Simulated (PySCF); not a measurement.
```xyz
18
charge 0, multiplicity 1
C    -0.3645    0.9146    1.3373
C    -0.2767    0.0514    0.3741
C     1.0656   -0.6662    0.2772
O     2.2389    0.1506    0.1354
C     2.2623    0.9871   -0.9810
C    -1.5273   -0.3054   -0.5709
C    -2.9130    0.0150   -0.1237
O    -2.3474   -1.2041    0.0857
H    -1.2649    1.4345    1.6562
H     0.5788    1.3175    1.7016
H     1.2909   -1.4480    1.0450
H     1.0749   -1.3306   -0.6749
H     1.7086    1.9742   -0.9739
H     2.2895    0.3501   -1.9170
H     3.3688    1.3349   -0.9051
H    -1.4535   -0.6571   -1.5928
H    -3.7377    0.1047   -0.7301
H    -2.9668    0.5819    0.8500
```

Geometry: a frame of a GFN2-xTB molecular-dynamics simulation, not a minimum.

What structure does this define?

The molecule is C6H10O2. Its SMILES string is `C=C(COC)[C@@H]1CO1`. Independent rings (smallest set): 1 of 3 members. Among its groups: ether, alkene. Coordination, clear cases only: 2 C trigonal planar; 2 C tetrahedral; 1 O bent.

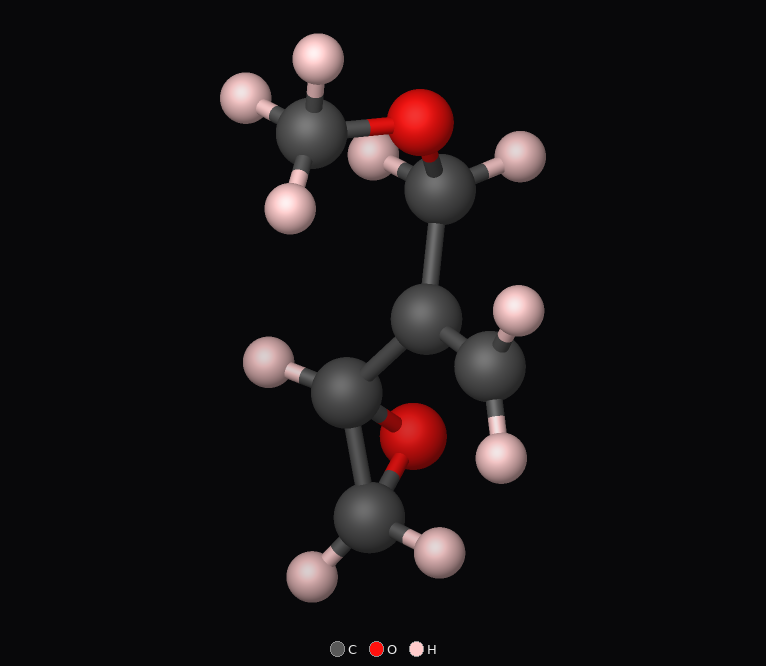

Run time: the PBE0/pcSseg-1 NMR shielding run behind this (18 atoms in its input) took 56 s on one thread (processor not recorded).
